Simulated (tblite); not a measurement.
# Run report: C$_{4}$H$_{10}$Cl$_{2}$Si$_{2}$, frequency calculation

System: C$_{4}$H$_{10}$Cl$_{2}$Si$_{2}$.
Method: GFN2-xTB harmonic vibrations, gas phase (tblite 0.8.0).

It belongs to a series of runs on one base structure; here: SiH2 inserted into a Cl-C bond.

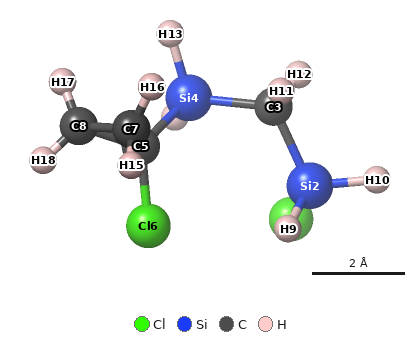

*The structure (ball-and-stick view, seen at a tilt; atoms are numbered from 1 in the order of the input).*

Bond lengths as drawn: Cl–Si 2.01 Å, C–C 1.50 Å, C–Cl 1.77 Å, C–H 1.08 to 1.09 Å, C–Si 1.90 Å and H–Si 1.46 to 1.47 Å.

**Input file**
```
{"job": {"kind": "ir", "xc": "GFN2-xTB", "basis": "xTB"}, "charge": 0, "multiplicity": 1}
Cl     3.074086    -0.890048    -2.156669
Si     2.727988    -0.473716    -0.217432
C      1.544117     1.012937    -0.095890
Si    -0.070155     0.958246    -1.098591
C     -1.155487    -0.469944    -0.487191
Cl    -0.504205    -2.051437    -0.960829
C     -1.870672    -0.425608     0.829380
C     -2.649792    -0.375195    -0.445763
H      2.189673    -1.656044     0.443617
H      4.013136    -0.112741     0.386270
H      1.303056     1.162828     0.956413
H      2.084087     1.906873    -0.409442
H     -0.831427     2.193136    -0.856571
H      0.159385     0.769714    -2.529956
H     -1.918232    -1.330178     1.416797
H     -1.780355     0.475891     1.417580
H     -3.101042     0.558700    -0.745689
H     -3.222923    -1.247095    -0.722451
```

The first line tells a small driver script what to run in tblite; the rest is the geometry in Å.

Run on 1 CPU thread, shared host.

Launch command:
```bash
OMP_NUM_THREADS=1 python <driver script> task.json out
```

**What the program printed**
```
mode    cm-1     km/mol
  1      18.1      0.21
  2      25.4      0.06
  3      79.0      1.56
  4      92.5      2.37
  5     134.0      0.34
  6     173.9      2.44
  7     220.1      3.56
  8     260.0      0.75
  9     273.8      6.37
 10     352.2      1.58
 11     454.1     44.59
 12     461.1     13.01
 13     487.3     44.84
 14     497.4     23.31
 15     560.7      5.37
 16     574.2      9.02
 17     633.4      6.48
 18     645.6     68.64
 19     723.2    403.80
 20     732.2     98.45
 21     756.3    336.95
 22     774.5    256.30
 23     799.9     53.60
 24     800.6    132.66
 25     828.1     60.80
 26     915.4      1.11
 27     967.0      1.90
 28     996.9     12.24
 29    1027.7      7.69
 30    1065.4      0.34
 31    1070.0      4.34
 32    1122.2     10.81
 33    1143.2     17.71
 34    1145.6     68.09
 35    1333.7     12.94
 36    1428.5      3.10
 37    1446.6      1.05
 38    1471.7      3.97
 39    2207.2    410.44
 40    2232.3    354.72
 41    2286.4    184.09
 42    2303.2    183.93
 43    2976.0     34.87
 44    2986.1      6.61
 45    3076.6     12.80
 46    3082.9      9.81
 47    3090.1      4.19
 48    3103.4     32.47
```

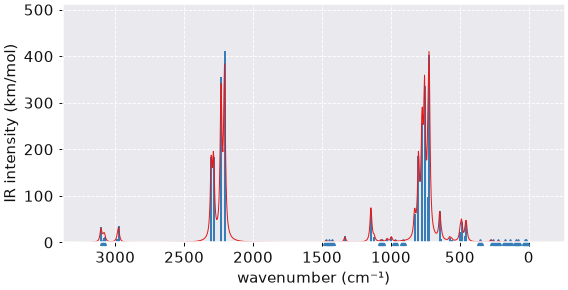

*Harmonic infrared spectrum, unscaled: sticks (degenerate modes added up, dark ones marked on the axis) with a Lorentzian envelope of 16 cm⁻¹ full width, scaled to the tallest stick.*

48 modes from 18 to 3103 cm⁻¹, none imaginary. The strongest line is at 2207 cm⁻¹ (410 km/mol).

**Key numbers**

```csv
quantity,value
outcome,converged
total energy,−714.0683 eV
zero-point energy,76.9610 kcal/mol
wall time,1.8 s
peak memory,0.18 GiB
```

Hardware: one thread of Arm Neoverse N1. The machine was shared with other jobs.
